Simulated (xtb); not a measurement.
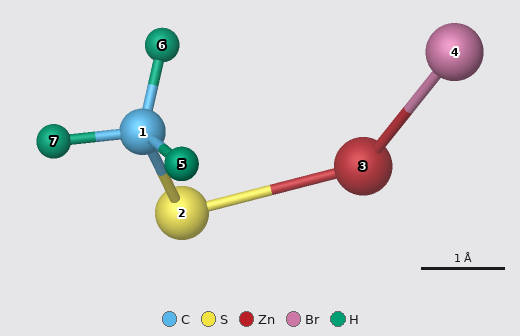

*The structure (ball-and-stick view, seen at a tilt; atoms are numbered from 1 in the order of the input). Sticks mark near contacts.*

CH3BrSZn: frequency calculation

The run: frequency calculation of CH3BrSZn. Method and program: GFN2-xTB (xtb 6.7.1).

The geometry was optimised with GFN2-xTB.

Input file (mol.xyz)
```
7
CH3BrSZn
C     -0.82117900    -0.19944700     0.47907700
S      0.52986900    -1.42063000     0.62129700
Zn     1.94506600    -0.22543200    -0.69720800
Br     1.64498900     1.79088900    -1.80988400
H     -0.53054000     0.74978200     0.92394200
H     -1.12058600    -0.07218100    -0.55922500
H     -1.64763000    -0.62298100     1.04200200
```

File .CHRG
```
0
```

File .UHF
```
0
```

File xtb.inp
```
$symmetry
   desy=0.05
$end
```

Run on 1 thread of Intel Xeon @ 2.70GHz, 189 GiB of memory available, shared host.

Run as:
```bash
xtb mol.xyz --gfn 2 --hess --input xtb.inp | tee out.txt
```

What the program printed
```
* xtb version 6.7.1
   ID    Z sym.   atoms
    1    6 C      1
    2   16 S      2
    3   30 Zn     3
    4   35 Br     4
    5    1 H      5-7

           -------------------------------------------------
          |                Calculation Setup                |
           -------------------------------------------------

          program call               : xtb mol.xyz --gfn 2 --hess --input xtb.inp
          coordinate file            : mol.xyz
          omp threads                :                     1

           -------------------------------------------------
          |                 G F N 2 - x T B                 |
           -------------------------------------------------

      * Hamiltonian:
        H0-scaling (s, p, d)           1.850000    2.230000    2.230000
        zeta-weighting                 0.500000
      * Dispersion:
        s8                             2.700000
        a1                             0.520000
        a2                             5.000000
        s9                             5.000000
      * Repulsion:
        kExp                           1.500000    1.000000
        rExp                           1.000000
      * Coulomb:
        alpha                          2.000000
        third order                    shell-resolved
        anisotropic                    true
        a3                             3.000000
        a5                             4.000000
        cn-shift                       1.200000
        cn-exp                         4.000000
        max-rad                        5.000000

          ...................................................
          :                      SETUP                      :
          :.................................................:
          :  # basis functions                  31          :
          :  # atomic orbitals                  29          :
          :  # shells                           13          :
          :  # electrons                        22          :
          :  max. iterations                   250          :
          :  Hamiltonian                  GFN2-xTB          :
          :  restarted?                      false          :
          :  GBSA solvation                  false          :
          :  PC potential                    false          :
          :  electronic temp.          300.0000000     K    :
          :  accuracy                    1.0000000          :
          :  -> integral cutoff          0.2500000E+02      :
          :  -> integral neglect         0.1000000E-07      :
          :  -> SCF convergence          0.1000000E-05 Eh   :
          :  -> wf. convergence          0.1000000E-03 e    :
          :  Broyden damping             0.4000000          :
          :  net charge                          0          :
          :  unpaired electrons                  0          :
          ...................................................

 iter      E             dE          RMSdq      gap      omega  full diag
   1    -11.6076699 -0.116077E+02  0.894E+00    2.33       0.0  T
   2    -11.6025598  0.511013E-02  0.462E+00    2.95       1.0  T
   3    -11.5461487  0.564111E-01  0.506E+00    1.61       1.0  T
   4    -11.6523416 -0.106193E+00  0.181E+00    2.09       1.0  T
   5    -11.6584311 -0.608955E-02  0.835E-01    2.11       1.0  T
   6    -11.6596511 -0.121997E-02  0.543E-01    2.22       1.0  T
   7    -11.6599337 -0.282578E-03  0.316E-01    2.22       1.0  T
   8    -11.6600466 -0.112898E-03  0.137E-01    2.20       1.0  T
   9    -11.6600655 -0.189510E-04  0.464E-02    2.21       1.0  T
  10    -11.6600713 -0.577078E-05  0.303E-02    2.20       1.2  T
  11    -11.6600729 -0.154280E-05  0.831E-03    2.20       4.6  T
  12    -11.6600730 -0.173461E-06  0.394E-03    2.20       9.6  T
  13    -11.6600731 -0.415463E-07  0.209E-03    2.20      18.1  T
  14    -11.6600731 -0.209103E-07  0.697E-04    2.20      54.3  T
  15    -11.6600731 -0.298269E-08  0.208E-04    2.20     181.6  T

   *** convergence criteria satisfied after 15 iterations ***

         #    Occupation            Energy/Eh            Energy/eV
      -------------------------------------------------------------
         1        2.0000           -0.8444531             -22.9787
       ...           ...                  ...                  ...
         5        2.0000           -0.5252876             -14.2938
         6        2.0000           -0.5073926             -13.8069
         7        2.0000           -0.4957467             -13.4900
         8        2.0000           -0.4326073             -11.7718
         9        2.0000           -0.4313427             -11.7374
        10        2.0000           -0.4265601             -11.6073
        11        2.0000           -0.3933064             -10.7024 (HOMO)
        12                         -0.3123525              -8.4995 (LUMO)
        13                         -0.2123575              -5.7785
        14                         -0.1122348              -3.0541
        15                         -0.0309662              -0.8426
        16                         -0.0184468              -0.5020
       ...                                ...                  ...
        29                          0.9369225              25.4950
      -------------------------------------------------------------
                  HL-Gap            0.0809538 Eh            2.2029 eV
             Fermi-level           -0.3528294 Eh           -9.6010 eV

 SCC (total)                   0 d,  0 h,  0 min,  0.009 sec
 SCC setup                      ...        0 min,  0.000 sec (  1.244%)
 Dispersion                     ...        0 min,  0.000 sec (  0.425%)
 classical contributions        ...        0 min,  0.000 sec (  0.280%)
 integral evaluation            ...        0 min,  0.001 sec ( 13.793%)
 iterations                     ...        0 min,  0.005 sec ( 56.380%)
 molecular gradient             ...        0 min,  0.002 sec ( 26.088%)
 printout                       ...        0 min,  0.000 sec (  1.617%)

         :::::::::::::::::::::::::::::::::::::::::::::::::::::
         ::                     SUMMARY                     ::
         :::::::::::::::::::::::::::::::::::::::::::::::::::::
         :: total energy             -11.597390957353 Eh    ::
         :: gradient norm              0.000088759355 Eh/a0 ::
         :: HOMO-LUMO gap              2.202865304944 eV    ::
         ::.................................................::
         :: SCC energy               -11.660071299509 Eh    ::
         :: -> isotropic ES            0.050771036551 Eh    ::
         :: -> anisotropic ES          0.002695768313 Eh    ::
         :: -> anisotropic XC         -0.003393933768 Eh    ::
         :: -> dispersion             -0.004924855350 Eh    ::
         :: repulsion energy           0.062680342156 Eh    ::
         :: add. restraining           0.000000000000 Eh    ::
         :: total charge              -0.000000000000 e     ::
         :::::::::::::::::::::::::::::::::::::::::::::::::::::

           -------------------------------------------------
          |                Numerical Hessian                |
           -------------------------------------------------
step length          :   0.00500
SCC accuracy         :   0.30000
Hessian scale factor :   1.00000
frozen atoms in %    :   0.00000    0
RMS gradient         :   0.00009
estimated CPU  time      0.00 min

writing file <hessian>.

 projected vibrational frequencies (cm⁻¹)
eigval :       -0.00    -0.00    -0.00    -0.00     0.00     0.00
eigval :       26.70    41.07    93.28   156.37   194.38   291.86
eigval :      708.31   939.42   941.64  1318.97  1431.37  1449.09
eigval :     2999.07  3008.74  3046.15
           -------------------------------------------------
          |                Property Printout                |
           -------------------------------------------------

    * Orbital Energies and Occupations

         #    Occupation            Energy/Eh            Energy/eV
      -------------------------------------------------------------
         1        2.0000           -0.8444532             -22.9787
         2        2.0000           -0.7319314             -19.9169
         3        2.0000           -0.6273058             -17.0699
         4        2.0000           -0.5379919             -14.6395
         5        2.0000           -0.5252877             -14.2938
         6        2.0000           -0.5073937             -13.8069
         7        2.0000           -0.4957471             -13.4900
         8        2.0000           -0.4326074             -11.7718
         9        2.0000           -0.4313427             -11.7374
        10        2.0000           -0.4265604             -11.6073
        11        2.0000           -0.3933067             -10.7024 (HOMO)
        12                         -0.3123542              -8.4996 (LUMO)
        13                         -0.2123578              -5.7785
        14                         -0.1122370              -3.0541
        15                         -0.0309666              -0.8426
        16                         -0.0184472              -0.5020
        17                         -0.0163409              -0.4447
        18                         -0.0108066              -0.2941
        19                          0.0076691               0.2087
        20                          0.0366326               0.9968
        21                          0.0367994               1.0014
        22                          0.0404502               1.1007
       ...                                ...                  ...
        29                          0.9369203              25.4949
      -------------------------------------------------------------
                  HL-Gap            0.0809525 Eh            2.2028 eV
             Fermi-level           -0.3528304 Eh           -9.6010 eV

     #   Z          covCN         q      C6AA      α(0)
     1   6 C        3.750    -0.043    21.412     6.599
     2  16 S        1.801    -0.244   151.484    20.716
     3  30 Zn       1.632     0.294   121.640    21.544
     4  35 Br       0.792    -0.213   190.555    22.256
     5   1 H        0.925     0.064     2.152     2.294
     6   1 H        0.925     0.065     2.145     2.290
     7   1 H        0.925     0.077     2.012     2.218

 Mol. C6AA /au·bohr⁶  :       2110.289623
 Mol. C8AA /au·bohr⁸  :     110221.337513
 Mol. α(0) /au        :         77.918394

Wiberg/Mayer (AO) data.
largest (>0.10) Wiberg bond orders for each atom

 ---------------------------------------------------------------------------
     #   Z sym  total        # sym  WBO       # sym  WBO       # sym  WBO
 ---------------------------------------------------------------------------
     1   6 C    3.976 --     2 S    1.004     5 H    0.975     6 H    0.973
                             7 H    0.973
     2  16 S    2.152 --     1 C    1.004     3 Zn   0.834     4 Br   0.289
     3  30 Zn   1.825 --     4 Br   0.910     2 S    0.834
     4  35 Br   1.208 --     3 Zn   0.910     2 S    0.289
     5   1 H    0.996 --     1 C    0.975
     6   1 H    0.996 --     1 C    0.973
     7   1 H    0.994 --     1 C    0.973
 ---------------------------------------------------------------------------

Topologies differ in total number of bonds
Writing topology from bond orders to xtbtopo.mol

molecular dipole:
                 x           y           z       tot (Debye)
 q only:       -0.197      -0.183       0.209
   full:        0.082      -0.886       0.531       2.633
molecular quadrupole (traceless):
                xx          xy          yy          xz          yz          zz
 q only:        5.513      -2.786      -4.350       0.258       5.096      -1.163
  q+dip:       12.611      -5.282     -11.023       0.832      13.159      -1.588
   full:       13.454      -5.887     -11.393       0.667      13.450      -2.061

           -------------------------------------------------
          |               Frequency Printout                |
           -------------------------------------------------
Molecule has no symmetry elements
It seems to be the C1 point group
 projected vibrational frequencies (cm⁻¹)
eigval :       -0.00    -0.00    -0.00    -0.00     0.00     0.00
eigval :       26.70    41.07    93.28   156.37   194.38   291.86
eigval :      708.31   939.42   941.64  1318.97  1431.37  1449.09
eigval :     2999.07  3008.74  3046.15
 reduced masses (amu)
   1: 23.45   2: 66.97   3: 67.81   4: 59.72   5: 52.79   6: 51.38   7: 24.58   8: 45.76
   9: 12.81  10: 27.48  11: 65.56  12: 44.44  13: 17.18  14:  2.98  15:  3.28  16:  2.48
  17:  1.65  18:  1.64  19:  1.46  20:  2.00  21:  1.74
 IR intensities (km·mol⁻¹)
   1:  0.06   2:  0.50   3:  0.08   4:  0.03   5:  0.07   6:  0.72   7: 10.27   8:  6.14
   9:  5.76  10:  1.90  11:  5.63  12: 38.38  13: 10.82  14:  1.32  15: 13.18  16:  1.74
  17: 23.98  18: 16.15  19:  7.16  20:  4.76  21:  0.71
 Raman intensities (Ä⁴*amu⁻¹)
   1:  0.00   2:  0.00   3:  0.00   4:  0.00   5:  0.00   6:  0.00   7:  0.00   8:  0.00
   9:  0.00  10:  0.00  11:  0.00  12:  0.00  13:  0.00  14:  0.00  15:  0.00  16:  0.00
  17:  0.00  18:  0.00  19:  0.00  20:  0.00  21:  0.00
 output can be read by thermo (or use thermo option).
 writing <g98.out> molden fake output.
 recommended (thermochemical) frequency scaling factor: 1.0
           -------------------------------------------------
          |             Thermodynamic Functions             |
           -------------------------------------------------

c1  symmetry found (for desy threshold:  0.50E-01) used in thermo

          ...................................................
          :                      SETUP                      :
          :.................................................:
          :  # frequencies                          15      :
          :  # imaginary freq.                       0      :
          :  linear?                             false      :
          :  only rotor calc.                    false      :
          :  symmetry                               c1      :
          :  rotational number                       1      :
          :  scaling factor                  1.0000000      :
          :  rotor cutoff                   50.0000000 cm⁻¹ :
          :  imag. cutoff                  -20.0000000 cm⁻¹ :
          :.................................................:

    mode    ω/cm⁻¹     T·S(HO)/kcal·mol⁻¹    T·S(FR)/kcal·mol⁻¹   T·S(vib)
   ------------------------------------------------------------------------
       1     26.70    -1.80699 (  7.52%)    -1.24193 ( 92.48%)    -1.28442
       2     41.07    -1.55235 ( 31.29%)    -1.11450 ( 68.71%)    -1.25150
       3     93.28    -1.07036 ( 92.38%)    -0.87167 (  7.62%)    -1.05521
       4    156.37    -0.77317 ( 98.97%)    -0.71869 (  1.03%)    -0.77261
       5    194.38    -0.65165 ( 99.56%)    -0.65425 (  0.44%)    -0.65167
       6    291.86    -0.43623 ( 99.91%)    -0.53386 (  0.09%)    -0.43632
   ------------------------------------------------------------------------

   temp. (K)  partition function   enthalpy   heat capacity  entropy
                                   cal/mol     cal/K/mol   cal/K/mol   J/K/mol
 298.15  VIB   552.                 2725.477     11.702     18.875
         ROT  0.414E+06              888.752      2.981     28.683
         INT  0.229E+09             3614.229     14.682     47.558
         TR   0.258E+28             1481.254      4.968     41.649
         TOT                        5095.4833    19.6506    89.2077   373.2452

       T/K    H(0)-H(T)+PV         H(T)/Eh          T*S/Eh         G(T)/Eh
   ------------------------------------------------------------------------
    298.15    0.812017E-02    0.460435E-01    0.423855E-01    0.365804E-02
   ------------------------------------------------------------------------

         :::::::::::::::::::::::::::::::::::::::::::::::::::::
         ::                  THERMODYNAMIC                  ::
         :::::::::::::::::::::::::::::::::::::::::::::::::::::
         :: total free energy         -11.593732917823 Eh   ::
         ::.................................................::
         :: total energy              -11.597390957681 Eh   ::
         :: zero point energy           0.037923343979 Eh   ::
         :: G(RRHO) w/o ZPVE           -0.034265304121 Eh   ::
         :: G(RRHO) contrib.            0.003658039857 Eh   ::
         :::::::::::::::::::::::::::::::::::::::::::::::::::::

           -------------------------------------------------
          | TOTAL ENERGY              -11.597390957681 Eh   |
          | TOTAL ENTHALPY            -11.551347444219 Eh   |
          | TOTAL FREE ENERGY         -11.593732917823 Eh   |
          | GRADIENT NORM               0.000088671814 Eh/α |
          | HOMO-LUMO GAP               2.202828537248 eV   |
           -------------------------------------------------

------------------------------------------------------------------------
------------------------------------------------------------------------
 total:
 *  cpu-time:     0 d,  0 h,  0 min,  0.228 sec
 * ratio c/w:     0.998 speedup
 SCF:
 *  cpu-time:     0 d,  0 h,  0 min,  0.009 sec
 * ratio c/w:     1.000 speedup
 analytical hessian:
 *  cpu-time:     0 d,  0 h,  0 min,  0.202 sec
 * ratio c/w:     0.998 speedup
```

File vibspectrum
```
$vibrational spectrum
#  mode     symmetry     wave number   IR intensity    selection rules
#                         cm**(-1)      (km*mol⁻¹)        IR
     1                      -0.00         0.00000          -
     2                      -0.00         0.00000          -
     3                      -0.00         0.00000          -
     4                      -0.00         0.00000          -
     5                       0.00         0.00000          -
     6                       0.00         0.00000          -
     7        a             26.70        10.27447         YES
     8        a             41.07         6.13789         YES
     9        a             93.28         5.76410         YES
    10        a            156.37         1.90455         YES
    11        a            194.38         5.62842         YES
    12        a            291.86        38.37598         YES
    13        a            708.31        10.82467         YES
    14        a            939.42         1.32388         YES
    15        a            941.64        13.17511         YES
    16        a           1318.97         1.74440         YES
    17        a           1431.37        23.98444         YES
    18        a           1449.09        16.15466         YES
    19        a           2999.07         7.16054         YES
    20        a           3008.74         4.75811         YES
    21        a           3046.15         0.71404         YES
$end
```

Standard error
```
normal termination of xtb
```

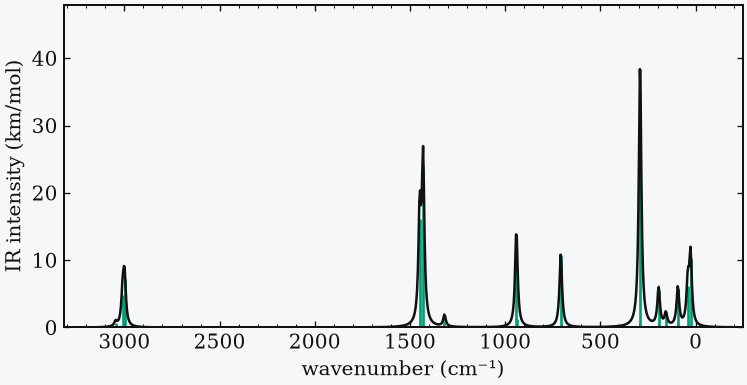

*Harmonic infrared spectrum, unscaled: sticks (degenerate modes added up, dark ones marked on the axis) with a Lorentzian envelope of 16 cm⁻¹ full width, scaled to the tallest stick.*

15 modes from 27 to 3046 cm⁻¹, none imaginary. The strongest line is at 292 cm⁻¹ (38 km/mol). All modes, in cm⁻¹ (km/mol): 27 (10.3), 41 (6.1), 93 (5.8), 156 (1.9), 194 (5.6), 292 (38), 708 (10.8), 939 (1.3), 942 (13.2), 1319 (1.7), 1431 (24), 1449 (16.2), 2999 (7.2), 3009 (4.8), 3046 (0.7).

Results in brief

| quantity | value |
| --- | --- |
| outcome | converged |
| electrons treated | 22 |
| total energy | −11.597391 hartree |
| dispersion energy | −0.004925 hartree |
| basis functions | 31 |
| HOMO | −10.70 eV |
| LUMO | −8.50 eV |
| zero-point energy | 0.037923 hartree |
| dipole moment | 2.63 D |
| wavenumbers, lowest and highest | 27 and 3046 cm⁻¹ |
| peak memory | 0.071 GiB |

Notes

Settings chosen away from the usual ones: method = gfn2-xtb; task = frequencies; x = {"symmetry_threshold": 0.05}; geo = {"prev": "A"}.
